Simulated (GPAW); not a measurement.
# Across a slab of LiBr

LiBr in the cubic space group Fm3̄m, with a = 5.526 Å. An unrelaxed 11.1 Å thick slab with its faces normal to [001] was run with PBE in GPAW. The curves are averages over planes parallel to the faces: above, the electron density less that of free spherical atoms; below, what this does to the electrostatic potential. Grey lines mark the atomic planes; the vacuum lies on both sides.

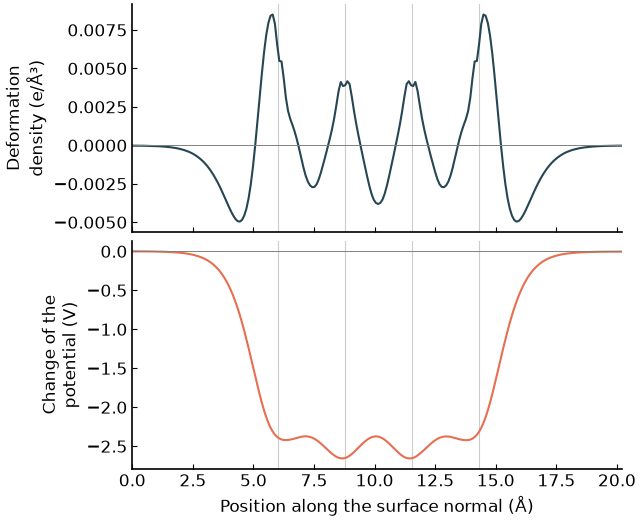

Averaged over the slab the potential changes by −2.41 V. Superposed free atoms alone have a mean inner potential of 11.87 V, so the slab comes to 9.46 V. The inner potential measures how far the electron clouds reach out, and bonding draws them in. An electron wave that passes through is shifted in phase by this potential, which is how electron holography measures it.

Values given without a source come from calculations.

Run times and hardware (GPAW, PBE, LiBr, cutoff 550 eV), all on 4 MPI ranks of Arm Neoverse V2, shared host:

| run | atoms | k-mesh | wall time |
| --- | --- | --- | --- |
| SCF and density | 2 | 6×6×6 | 3.5 s |
| slab of the crystal | – | 3×3×1 | 18 s |
